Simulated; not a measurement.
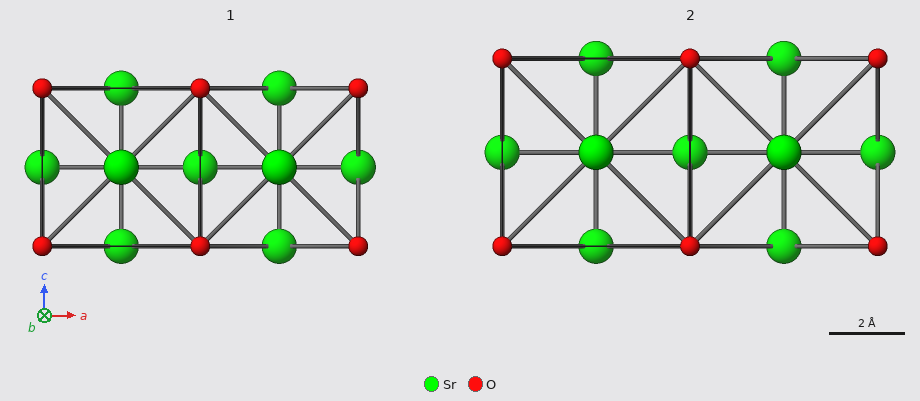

Two geometries of crystalline Sr3O2 (a generated structure, set up in Pm-3m) (coarse preliminary run), drawn at one scale. One is the start of a relaxation, the other its converged end. The picture is a ball-and-stick view of the cell of the calculation, repeated 2 × 1 × 1 with one cell outlined, seen along the b axis.

The calculation used DFT PBE, scalar-relativistic, plane waves, PAW. Set-up: plane-wave cutoff 420 eV; k-point mesh 4 × 4 × 4; occupations gaussian; smearing width 0.1 eV; no spin polarisation; cell and atoms relaxed; force threshold 0.04 eV/Å; at most 70 steps.

Which one is relaxed?

Structure 2 is the relaxed one. No atom moves by more than 0.005 Å relative to the cell. The volume changes by +67.8 %, with a = b = c 4.231 → 5.027 Å (+18.8 %). Near-neighbour distances that change, for instance: O–Sr 2.991 → 3.555 Å, Sr–Sr 2.991 → 3.555 Å, O–Sr 2.115 → 2.514 Å. The space group stays Pm-3m (No. 221). Over 6 accepted moves (8 points after the start) the energy falls by 1083 meV per atom. All forces vanish by symmetry, so only the cell relaxes. The pressure goes from 51.29 to −0.07 GPa. The SCF was repeated twice at an unchanged geometry on a basis and grid sized afresh for the cell, which shifted the energy by 96.1 meV per atom at most.

Limits of the set-up: the k-point mesh may be coarse for a cell with partly filled bands.

Timing: the PBE cell relaxation behind this (5 atoms in its input) took 21 s of wall time on one thread of Arm Neoverse V1, with a peak memory of 0.35 GiB. The command was `dft run input.yaml --threads 1 --pin off --max-ram 2048MiB --backend cpu --events-out ev --progress --plain --runs-dir out`. The host was shared with other jobs. The program was a development build.
